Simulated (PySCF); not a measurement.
# C8H12 (SMILES C=CC(=C)C(=C)CC): what the fields show

Input

```
{"job": {"kind": "nmr", "xc": "PBE0", "basis": "pcSseg-1", "pop": false}, "charge": 0, "multiplicity": 1}
C      1.939700    -0.637200    -0.730900
C      1.406300    -1.094000     0.400700
C      0.286700    -0.657700     1.182600
C     -0.189800    -1.493000     2.122000
C     -0.293700     0.710600     0.950400
C      0.421600     1.827900     1.086800
C     -1.757000     0.766500     0.608100
C     -2.004400     0.258500    -0.818700
H      1.495600     0.296900    -1.181000
H      2.763600    -1.123500    -1.234400
H      1.981000    -1.957300     0.852100
H     -1.050200    -1.153700     2.753700
H      0.215600    -2.443300     2.320000
H      0.041100     2.825400     1.038500
H      1.483300     1.653200     1.330500
H     -2.095800     1.860900     0.680600
H     -2.339600     0.227300     1.356300
H     -3.039400     0.363700    -1.025500
H     -1.433800     0.800100    -1.550400
H     -1.713500    -0.834400    -0.891500
```

Launched as:

```sh
OMP_NUM_THREADS=1 python probes_run.py task.json out
```

Geometry: GFN2-xTB, MD frame at 250 fs, 200 K.

The calculation used PySCF 2.14.0, PBE0/pcSseg-1, SCF density, gas phase, non-relativistic.

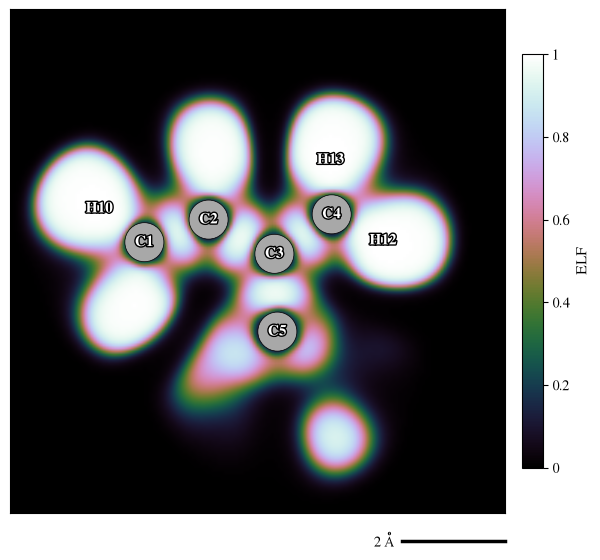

Figure 1. Electron localisation function on the plane of atoms H12, C4 and H13. Grey discs cover the atomic cores.

**Read the bonding off the picture.**

- The plane passes through C and H nuclei.
- C–C (1.33 Å): the ELF peaks at about 0.95 between the atoms: a multiple bond.
- C–H (1.05 Å): the ELF climbs to about 1 towards the hydrogen, as it does in any bond to H (a covalent bond by its length).
- C–C (1.43 Å): the ELF peaks at about 0.95 between the atoms (localised, covalent bonding).
- C–C (1.50 Å): the ELF peaks at about 0.95 between the atoms; a covalent bond.

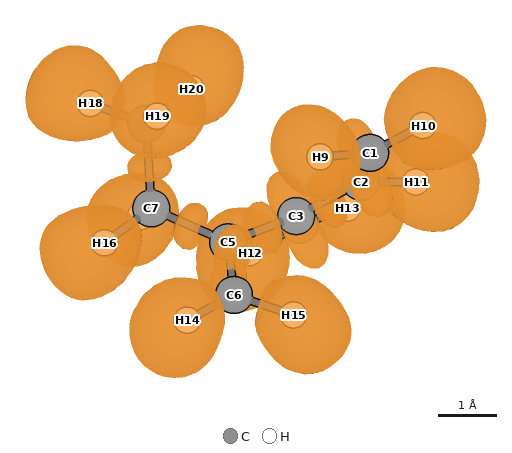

Figure 2. Isosurface of the electron localisation function at 0.85 (orange), seen from one side. Only the valence region is drawn (cores and ρ < 0.01 e/Å³ removed).

**Identify the bonds, lone pairs and shells in this picture.**

The surface consists of seven regions between bonded C–C atoms (shared pairs) and twelve regions around hydrogen nuclei.

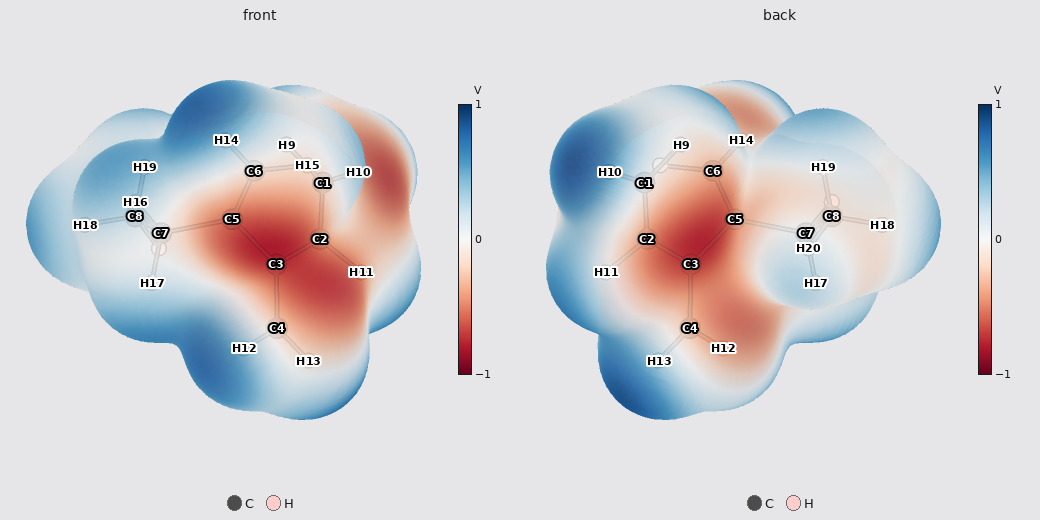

Figure 3. The electrostatic potential painted on the density surface at 0.002 e/bohr³, seen from the front and from behind; the colour scale runs from red (negative) to blue (positive).

**Which sites attract a positive test charge, and which a negative one?**

A positive charge is drawn to the negative regions and a negative charge to the positive ones. The most negative region (about −0.8 V) lies over the π face of the C atoms, the most positive (about +0.8 V) over H10, H12, H13 and H14.

**What dipole moment does the calculation give?**

Its dipole moment is 0.32 D.

Time and hardware: the PBE0/pcSseg-1 NMR shielding run behind this (20 atoms in its input) took 36 s of wall time on one thread of Arm Neoverse V1, with a peak memory of 0.87 GiB. The host was shared with other jobs.
